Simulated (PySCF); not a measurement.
**C$_{5}$H$_{10}$ClGe, doublet, SMILES `C=[C](Cl)[GeH][CH2]CC`: what the electrons do**

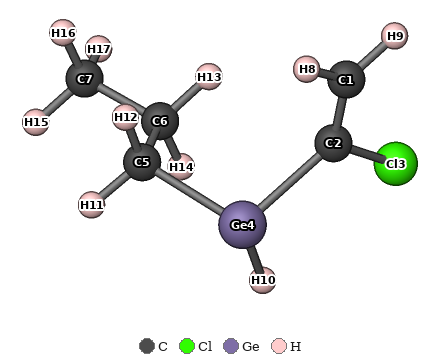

The molecule, with its atoms numbered as below. No frequency check shows the geometry to be a minimum.

Geometry (Å), atoms numbered from 1:

```
C1      -1.5990   -0.4866    1.7986
C2      -1.3356   -0.2381    0.5278
Cl3     -1.9912   -1.2105   -0.7281
Ge4     -0.1559    1.2242   -0.1875
C5       1.7255    0.6032    0.2755
C6       1.9063   -0.8342   -0.1814
C7       3.3368   -1.3119    0.0521
H8      -1.1858    0.1561    2.5588
H9      -2.2047   -1.3149    2.1325
H10     -0.2632    0.9141   -1.7254
H11      2.4418    1.2567   -0.2230
H12      1.8857    0.6897    1.3501
H13      1.2143   -1.4818    0.3624
H14      1.6684   -0.9146   -1.2455
H15      4.0407   -0.6998   -0.5079
H16      3.5915   -1.2491    1.1081
H17      3.4470   -2.3454   -0.2687
```

### 1. Bonding charge

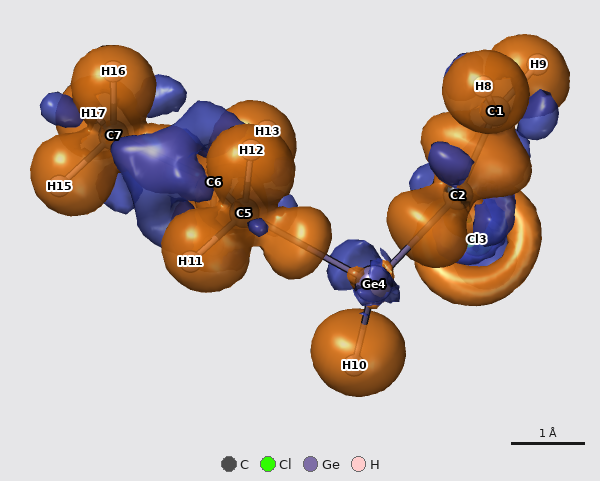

Deformation density (molecule less spherical, spin-averaged free atoms at the same positions), surfaces at ±0.07 e/Å³; orange: gain, blue: loss.

Method: r2SCAN/def2-SVP; geometry: GFN2-xTB; program: PySCF. The stability of the open-shell solution wasn't checked. GFN2-xTB doesn't know the spin state, so this open-shell geometry is rough.

> Describe the bonding that the map shows.

The five largest and four smallest: C1–C2: +0.70 e/Å³ at the bond critical point (bond length 1.32 Å, Mayer order 1.9). C1–H9: +0.68 e/Å³ at the bond critical point (bond length 1.08 Å, Mayer order 0.9). C1–H8: +0.68 e/Å³ at the bond critical point (bond length 1.08 Å, Mayer order 0.9). C6–H13: +0.67 e/Å³ at the bond critical point (bond length 1.09 Å, Mayer order 0.9). C6–H14: +0.66 e/Å³ at the bond critical point (bond length 1.09 Å, Mayer order 0.9). Ge4–H10: +0.22 e/Å³ at the bond critical point (bond length 1.57 Å, Mayer order 0.9). C2–Cl3: +0.17 e/Å³ at the bond critical point (bond length 1.72 Å, Mayer order 1.0). Ge4–C5: +0.16 e/Å³ at the bond critical point (bond length 2.04 Å, Mayer order 0.9). C2–Ge4: +0.15 e/Å³ at the bond critical point (bond length 2.01 Å, Mayer order 0.8). In all, 3.4 electrons gather in the regions of gain relative to the promolecule. A small or negative value marks a very polar bond, one between electron-rich atoms, whose free-atom densities already overlap strongly, a long bond to a heavier atom, or a closed-shell contact such as a hydrogen bond.

> Where do the Hirshfeld charges lie?

The highest Hirshfeld charge is on Ge4 (+0.23 e), the lowest on C5 (−0.13 e).

```tsv
atom	charge (e)
C1	−0.11
C2	−0.06
Cl3	−0.02
Ge4	+0.23
C5	−0.13
C6	−0.06
C7	−0.10
H8	+0.05
H9	+0.05
H10	−0.08
H11	+0.03
H12	+0.03
H13	+0.03
H14	+0.03
H15	+0.04
H16	+0.04
H17	+0.04
```

### 2. Bond critical points

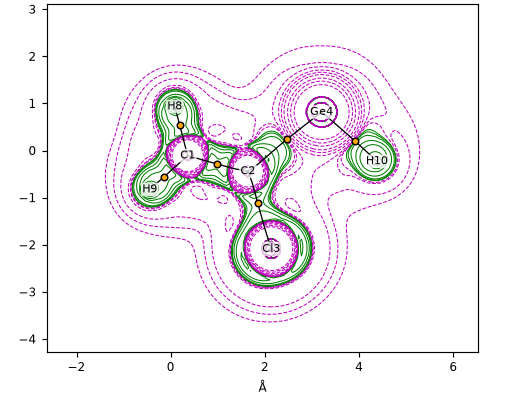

Negative Laplacian of the density (−∇²ρ) in the plane of C1, C2, Cl3, Ge4, H8, H9 and H10 (solid green lines positive, dashed magenta lines negative, contours at ±0.02 to ±8 a.u.), with bond paths and bond critical points (dots).

> At which bond critical points in this plane is charge locally concentrated, and at which depleted?

Concentrated (∇²ρ < 0): C1–C2 (−0.93 a.u.); C1–H8 (−1.05 a.u.); C1–H9 (−1.06 a.u.); C2–Cl3 (−0.27 a.u.). Depleted (∇²ρ > 0): Ge4–H10 (+0.01 a.u., H = −0.074); C2–Ge4 (+0.07 a.u., H = −0.062). A positive Laplacian with clearly negative H marks a strongly polar covalent bond, whose critical point lies close to the core of the less electronegative atom.

> Where along C1–H9 does the critical point lie?

0.68 Å from C1 and 0.39 Å from H9.

### 3. Local ionisation energy

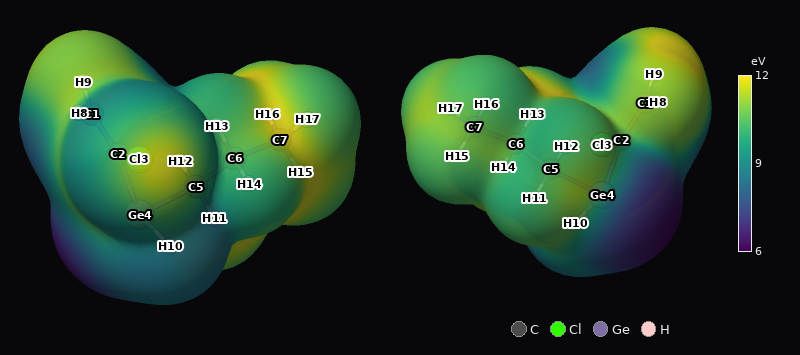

Average local ionisation energy on the surface of electron density 0.001 a.u. (back view left, front view right).

> Locate the minima of the map.

The lowest value is 6.2 eV, 2.4 Å from Ge4. Further minima include 7.9 eV, over C1, off the plane of its three bonds (2.1 Å); 8.0 eV, over C1, off the plane of its three bonds (2.0 Å); 8.2 eV, 1.5 Å from H10. For comparison, the highest occupied orbital lies at −5.4 eV.

### 4. Spin density

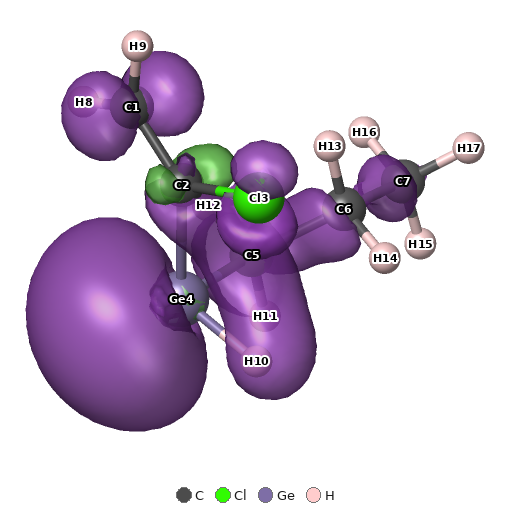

Spin density ρα − ρβ at ±0.01 e/Å³ (purple: excess α, green: excess β).

> Where is the unpaired spin?

Hirshfeld spin populations: Ge4 +0.71, C5 +0.06, C1 +0.06 and H10 +0.05. ⟨S²⟩ = 0.75, as for a pure state. The picture also shows regions of β spin from spin polarisation; the Hirshfeld sums, whose atoms overlap, net them against the α spin of neighbours.

### 5. In an electric field

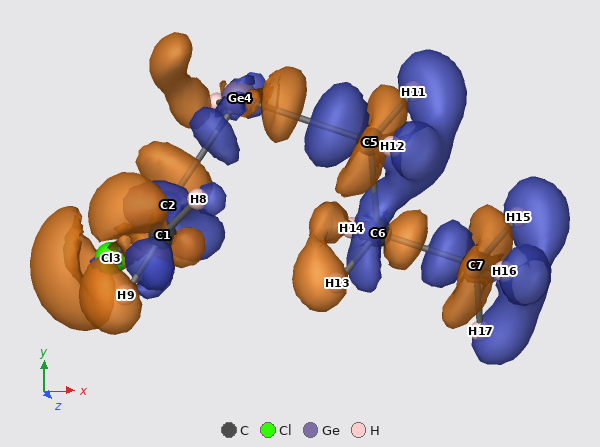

Change of the electron density in a uniform field of 0.26 V/Å, surfaces at ±0.003 e/Å³ (orange: gain, blue: loss).

PySCF calculation, PBE0/def2-SVP, gas phase; geometry: GFN2-xTB. A basis without diffuse functions makes polarisabilities too small. The stability of the open-shell solution wasn't checked. GFN2-xTB doesn't know the spin state, so this open-shell geometry is rough.

The field was applied in both directions; the picture shows the one opposite to the script's first.

> Along which Cartesian direction does the field point?

Along +x: electrons gather on the −x side, against the field.

> How large is the response?

The induced dipole is 1.33 D (along the field); α along this axis, from the fields in both directions, is 104 bohr³ (15.4 Å³).

### 6. Removing or adding an electron

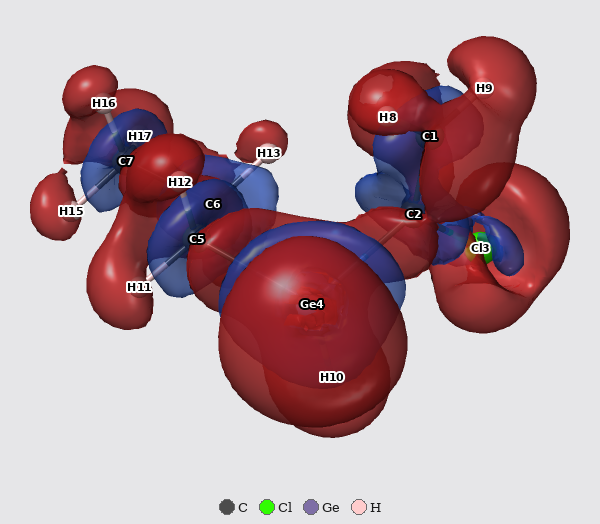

Fukui function f⁻ = ρ(N) − ρ(N−1) at fixed geometry, surfaces at ±0.01 e/Å³ (red positive, blue negative).

Computed with PySCF, PBE0/def2-SVP, geometry: GFN2-xTB. GFN2-xTB doesn't know the spin state, so this open-shell geometry is rough.

> On which atoms does the density change most on removal of an electron?

f⁻ (Hirshfeld-condensed) is largest on Ge4 (0.36); the vertical ionisation energy is 7.95 eV (to the singlet cation, which needn't be its lowest state). Condensed values hint at sites of electrophilic attack but needn't mark the atom that reacts. Orbital relaxation makes it negative in places (0.24 e in all).

```tsv
atom	f⁻	charge
C1	+0.09	−0.12
C2	+0.03	−0.07
Cl3	+0.12	−0.02
Ge4	+0.36	+0.24
C5	+0.05	−0.14
C6	+0.02	−0.06
C7	+0.03	−0.11
H8	+0.03	+0.05
H9	+0.04	+0.05
H10	+0.07	−0.08
H11	+0.03	+0.04
H12	+0.03	+0.03
H13	+0.01	+0.03
H14	+0.02	+0.03
H15	+0.02	+0.04
H16	+0.02	+0.04
H17	+0.03	+0.04
```

Timing: 3 timed runs behind this (inputs of 17 atoms) took 4.1 to 5.2 min of wall time each, on one thread of AMD EPYC (Zen 3). The hosts were shared with other jobs, which can slow a run.
